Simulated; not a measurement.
**Energy of ZnO along a strain of the cell**

System: ZnO (slab, 4 atoms in the cell).
Method: DFT PBE+D3(BJ), scalar-relativistic, plane waves, PAW, PAW set soft_1, no spin polarisation.

The 6 runs differ only in the geometry, by a strain of the cell at fixed fractional positions. Against run 4, the strain is εxx = η and εyy = η.

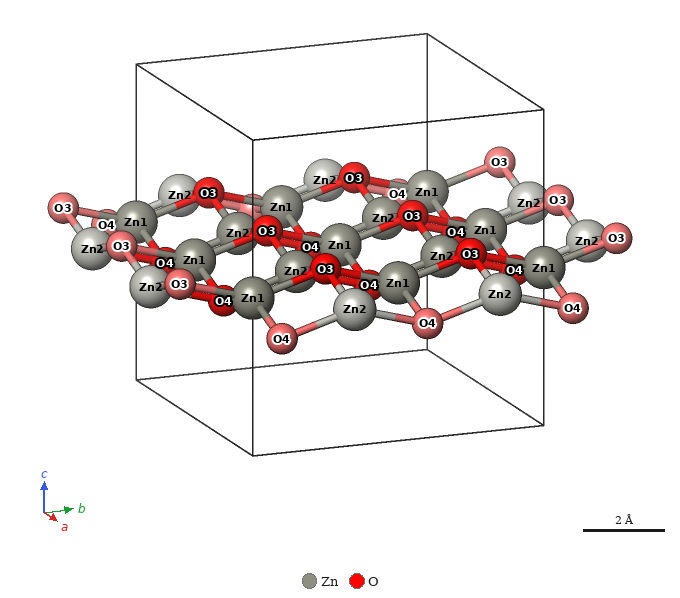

Figure 1. The structure of run 4 (ball-and-stick view of the 2 × 2 repeat of the cell, with the vacuum cut short, seen slightly off an axis; neighbours outside the cell are drawn fainter; atoms are numbered from 1 in the order of the input).

### Input of run 4
```yaml
crystal:
  lattice:
    - [3.887, 0.0, 0.0]
    - [0.0, 3.887, 0.0]
    - [0.0, 0.0, 30.0]
  atoms:
    - { symbol: Zn, position: [0.0, 0.0, 0.5] }
    - { symbol: Zn, position: [0.5, 0.5, 0.5] }
    - { symbol: O, position: [0.0, 0.5, 0.5185333333] }
    - { symbol: O, position: [0.5, 0.0, 0.4814666667] }
  periodic: [true, true, false]
basis:
  ecutwfc: 420
kpoints:
  mp_grid: { grid: [8, 8, 1] }
hamiltonian:
  xc: pbe
  pseudopotentials: { kind: paw, paw: { folder: soft_1 } }
  dispersion: d3bj
scf:
  occupations: { method: gaussian, width: 0.02 }
output:
  forces: true
  stress: true
  eigenvalues: true
```

Command:
```bash
dft run input.yaml --threads 1 --pin off --max-ram 3072MiB --backend cpu --events-out ev --progress --plain --runs-dir out
```

Lattice vectors (Å) and fractional positions of run 4:
```
   3.887000    0.000000    0.000000
   0.000000    3.887000    0.000000
   0.000000    0.000000   30.000000
Zn  0.000000  0.000000  0.500000
Zn  0.500000  0.500000  0.500000
O   0.000000  0.500000  0.518533
O   0.500000  0.000000  0.481467
```

Run 5 differs from it as follows:
```diff
-    - [3.887, 0.0, 0.0]
-    - [0.0, 3.887, 0.0]
+    - [4.094, 0.0, 0.0]
+    - [0.0, 4.094, 0.0]
```

### Results, with one run withheld

```tsv
run	strain parameter η (%)	free energy per atom, from the lowest run given (meV)	gap on the mesh (eV)
1	−8.0010	292.34	2.38
2	−5.3254	115.05	2.28
3	−2.6756	24.30	2.15
4	0.0000	0.00	1.98
5	5.3254	?	?
6	8.0010	197.41	1.45
```

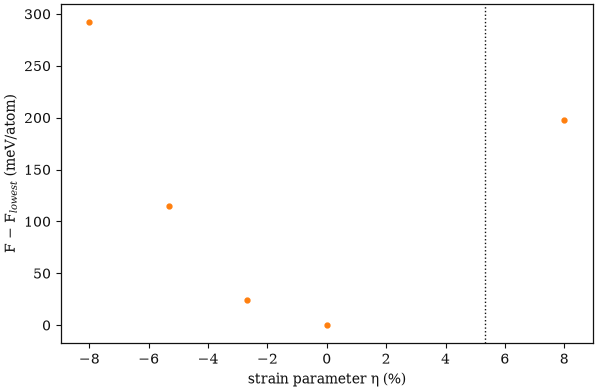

Figure 2. Free energy per atom of the runs given; the dotted line marks run 5.

What should run 5 give?

A cubic polynomial in the coordinate, fitted to the 5 runs given, misses them by at most 0.58 meV per atom. With x = η + 1.6002, it reads F = 6.7612 − 10.843 x + 4.4429 x² − 0.12973 x³ (meV per atom). At run 5 it gives 101.67 meV per atom, and the run itself gives 97.12. The fit has its minimum at η = −0.3067 %. So low a polynomial doesn't follow these energies more closely. The gap on the mesh goes, without turning, from 2.38 eV in run 1 to 1.45 eV in run 6; run 5 has 1.63 eV. These are gaps of this functional on this mesh, which can miss the band edges; they aren't the measured gap.

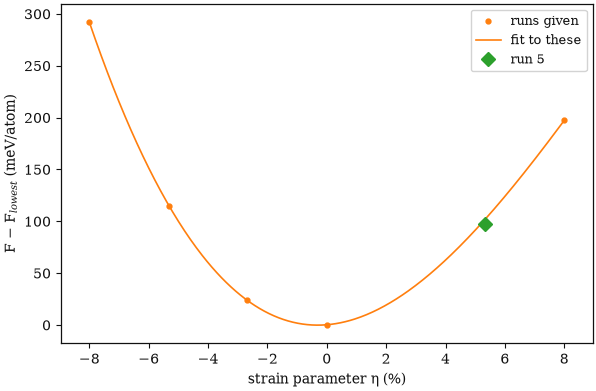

Figure 3. The fit and the withheld run.

### Output, shortened to warnings, some set-up lines, iterations and results (run 5)
```
Basis set: ecut = 420 eV, 9845 PW (Γ), exchange–correlation on 60×60×432 points (8 copies of the dense FFT grid, shifted against one another)
Symmetry: 16 space group operations
k-points: 15 of 64
Initial density: superposition of atomic densities (neutral atoms: chi_scale 0, normalization atom)
[...]
SCF iter   1: F=—  HF=-7776.275085 eV  |F-HF|=—  |Δ(HF+E_count)|=         —  Δρ=4.94e-2  dr2=1.50e1  ethr=3.10e-3  ⟨swp⟩=11.9  Hψ=2420  notcnv=0
SCF iter   2: F=—  HF=-7773.477690 eV  |F-HF|=—  |Δ(HF+E_count)|=    2.80e0  Δρ=4.02e-2  dr2=4.91e0  ethr=3.10e-3  ⟨swp⟩=5.0  Hψ=1116  notcnv=0
SCF iter   3: F=—  HF=-7772.391339 eV  |F-HF|=—  |Δ(HF+E_count)|=    1.09e0  Δρ=8.14e-3  dr2=2.76e-1  ethr=3.10e-3  ⟨swp⟩=3.5  Hψ=873  notcnv=0
SCF iter   4: F=—  HF=-7772.349753 eV  |F-HF|=—  |Δ(HF+E_count)|=   4.16e-2  Δρ=5.61e-3  dr2=8.58e-2  ethr=7.67e-4  ⟨swp⟩=3.3  Hψ=909  notcnv=0
SCF iter   5: F=—  HF=-7772.317530 eV  |F-HF|=—  |Δ(HF+E_count)|=   3.22e-2  Δρ=1.40e-3  dr2=1.10e-2  ethr=2.38e-4  ⟨swp⟩=2.5  Hψ=799  notcnv=0
SCF iter   6: F=—  HF=-7772.315117 eV  |F-HF|=—  |Δ(HF+E_count)|=   2.41e-3  Δρ=5.97e-4  dr2=2.68e-3  ethr=3.05e-5  ⟨swp⟩=3.5  Hψ=747  notcnv=0
SCF iter   7: F=—  HF=-7772.314588 eV  |F-HF|=—  |Δ(HF+E_count)|=   5.29e-4  Δρ=2.04e-4  dr2=3.26e-4  ethr=7.45e-6  ⟨swp⟩=2.5  Hψ=529  notcnv=0
SCF iter   8: F=—  HF=-7772.314525 eV  |F-HF|=—  |Δ(HF+E_count)|=   6.27e-5  Δρ=2.97e-5  dr2=6.55e-6  ethr=9.05e-7  ⟨swp⟩=2.2  Hψ=575  notcnv=0
SCF iter   9: F=—  HF=-7772.314559 eV  |F-HF|=—  |Δ(HF+E_count)|=   3.40e-5  Δρ=3.82e-6  dr2=8.40e-8  ethr=2.78e-10  ⟨swp⟩=10.1  Hψ=2758  notcnv=0
SCF iter  10: F=-7772.314559 eV  HF=-7772.314559 eV  |F-HF|=4.14e-10  |Δ(HF+E_count)|=   1.36e-8  Δρ=3.06e-7  dr2=4.25e-10  ethr=2.33e-10  ⟨swp⟩=2.9  Hψ=1275  notcnv=0
SCF 1 converged in 10 iterations: F = -7772.314559 eV  dr2 = 4.25e-10
SCF converged after 10 iterations
Free energy (F): -7772.314559 eV
Harris-Foulkes:  -7772.314559 eV  (|F-HF|=4.14e-10)
Internal energy: -7772.314559 eV  (E = F + TS)
E sigma→0 (E₀):  -7772.314559 eV
Fermi energy:    -5.316791 eV
--- Per-component energies (eV) ---
  E_band       = -404.364082
  E_kinetic    = 619.015112
  E_local      = -52491.546877  (includes V_loc(G=0)·N_el)
  E_nonlocal   = 1754.167397
  E_hartree    = 25461.892221
  E_xc         = -294.805847
  E_vxc        = -277.632929  (∫ρ·V_xc dr)
  E_paw        = -4124.188172  (= ΣΔE_a)
  E_vpaw       = -932.152041  (= ΣTr[D̂ρ^β])
  E_aug_tail   = 0.000938  (compensation charges beyond the density's cutoff)
  E_ewald      = 21303.506267
  E_disp       = -0.355597  (pairwise vdW)
  E_smearing   = -0.000000  (= −TS)
  E_closure    = 0.000000  (closes the sum)
  Σ components = -7772.314559   (vs F -7772.314559, Δ=0.00e0)
--- Forces (eV/Å), atoms counted from 1 ---
  atom   1  Zn     0.00000000     0.00000000    -0.00000000
  atom   2  Zn     0.00000000     0.00000000     0.00000000
  atom   3  O      0.00000000     0.00000000    -0.73103939
  atom   4  O      0.00000000     0.00000000     0.73103939
  max |Σ_I F_I| component: 0.00e0 eV/Å
--- 2D stress c σ (N/m, compression-positive) ---
       -6.482145       0.000000       0.000000
        0.000000      -6.482145       0.000000
        0.000000       0.000000       0.000000
  P = ½ c Tr σ = -6.4821 N/m
  ° read free of the cell's end (the report's vacuum.weakly_bound_levels)
```

Run times: 6 timed runs behind this (PBE+D3(BJ) single point; inputs of 4 atoms) needed 7 to 9.6 s of wall time each (median 8.2 s), on one thread of Intel Xeon 6975P-C (Granite Rapids). The hosts were shared, and the program was a development build.
